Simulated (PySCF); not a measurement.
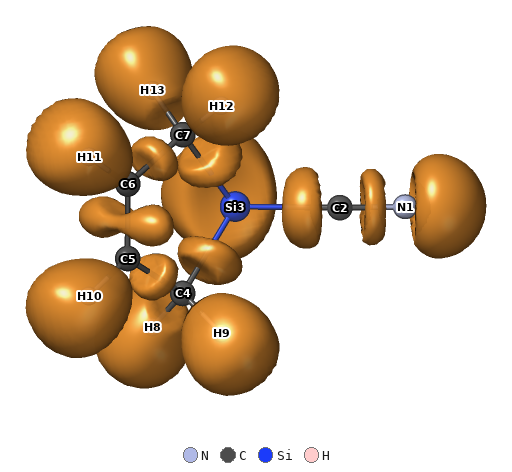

Figure. C5H6NSi (doublet). Isosurface of the electron localisation function at 0.8 (orange), seen at a tilt. Core shells and regions of very low density are left out.

Geometry: GFN2-xTB.

These are results of PySCF, UKS B3LYP, pcH-1 on C H N Si, non-relativistic, mean-field spin-orbit, GIAO, not measurements.

```xyz
13

N     3.7694    0.6935    0.3499
C     2.6376    0.4958    0.4443
Si    0.8774    0.2031    0.9088
C    -0.4189    1.3650    0.1227
C    -1.3717    0.4010   -0.5195
C    -1.1373   -0.8996   -0.4566
C     0.0803   -1.4063    0.2579
H    -0.9483    2.0065    0.8289
H     0.0189    2.0265   -0.6280
H    -2.2396    0.8052   -1.0200
H    -1.8009   -1.6260   -0.9032
H     0.7344   -1.9422   -0.4335
H    -0.2057   -2.1219    1.0305
```

### Identify the bonds, lone pairs and shells in this picture.

The surface consists of three regions between bonded C–C atoms (shared pairs), one region between bonded C–N atoms (shared pairs), three regions between bonded C–Si atoms (shared pairs), six regions around hydrogen nuclei, one lobe on N, pointing away from the bonds (non-bonding electrons) and one lobe on Si, pointing away from the bonds (non-bonding electrons). Along the contacts the grid gives the following. C–N (1.15 Å): the ELF peaks at about 0.90 between the atoms (a multiple bond). C–C (1.32 Å): the ELF peaks at about 0.95 between the atoms; a multiple bond.

Time and hardware: the PySCF run behind this (13 atoms in its input) took 58 s of wall time on one thread of Arm Neoverse V1, with a peak memory of 0.88 GiB. The host was shared, so the time is rough.
